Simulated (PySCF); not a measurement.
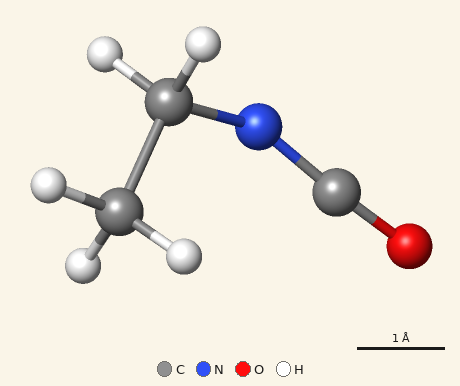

C₃H₅NO, before the relaxation. Style: ball-and-stick. Shown at a tilt.

The start comes from GFN2-xTB. Its atoms were then displaced at random by about 0.01 Å.

All numbers below come from PBE0-D3(BJ)/def2-SVP geometry optimisation, gas phase (PySCF 2.14.0, density-fitted response routines).

```xyz
10

C    -1.0711   -0.5008    0.0689
C    -0.2414    0.7751   -0.0718
N     1.1226    0.4860   -0.2450
C     2.0439   -0.2902   -0.0282
O     2.9791   -0.9255    0.0664
H    -2.1374   -0.1912    0.1957
H    -0.9945   -1.0935   -0.8270
H    -0.7558   -1.0563    0.9180
H    -0.5450    1.3645   -0.9259
H    -0.3500    1.4109    0.8277
```

Question: Predict the outcome.

Answer: N3 moves most after the best rigid fit: 0.13 Å. By element the largest moves are N 0.13 Å, O 0.12 Å, H 0.08 Å, C 0.04 Å. Near-neighbour distances that change, for instance: C4–O5 1.135 → 1.173 Å, C1–H8 1.063 → 1.101 Å, N3–C4 1.224 → 1.196 Å, C1–H7 1.077 → 1.100 Å. Bond angles that change, for instance: C2–C1–H6 107.3° → 110.4°, N3–C4–O5 172.0° → 174.7°, H7–C1–H8 110.9° → 108.2°. Among other motions, groups turn about C2–N3 by about 20°. The energy falls by 4.53 kcal/mol in 7 geometry steps.

Step by step:

```json
{"step": "0", "E − E(0), kcal/mol": "0.00"}
{"step": "1", "E − E(0), kcal/mol": "-1.92"}
{"step": "2", "E − E(0), kcal/mol": "-4.14"}
{"step": "3", "E − E(0), kcal/mol": "-4.39"}
{"step": "4", "E − E(0), kcal/mol": "-4.44"}
{"step": "5", "E − E(0), kcal/mol": "-4.51"}
{"step": "6", "E − E(0), kcal/mol": "-4.53"}
{"step": "7", "E − E(0), kcal/mol": "-4.53"}
```

The structure at the end:

```xyz
10

C    -1.0724   -0.4764    0.0721
C    -0.2351    0.7849   -0.0482
N     1.1650    0.5309   -0.1316
C     2.0422   -0.2794   -0.0686
O     2.9720   -0.9931   -0.0271
H    -2.1409   -0.2224    0.1370
H    -0.9278   -1.1287   -0.8023
H    -0.7997   -1.0448    0.9742
H    -0.5356    1.3590   -0.9403
H    -0.4174    1.4490    0.8138
```

The end point in the same view:

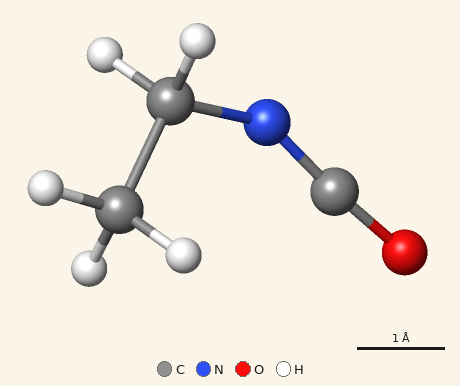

Run time: the PBE0-D3(BJ)/def2-SVP geometry optimisation behind this (10 atoms in its input) took 21 s of wall time on one thread of Arm Neoverse V1, with a peak memory of 0.38 GiB. The host was shared with other jobs, which can slow a run.
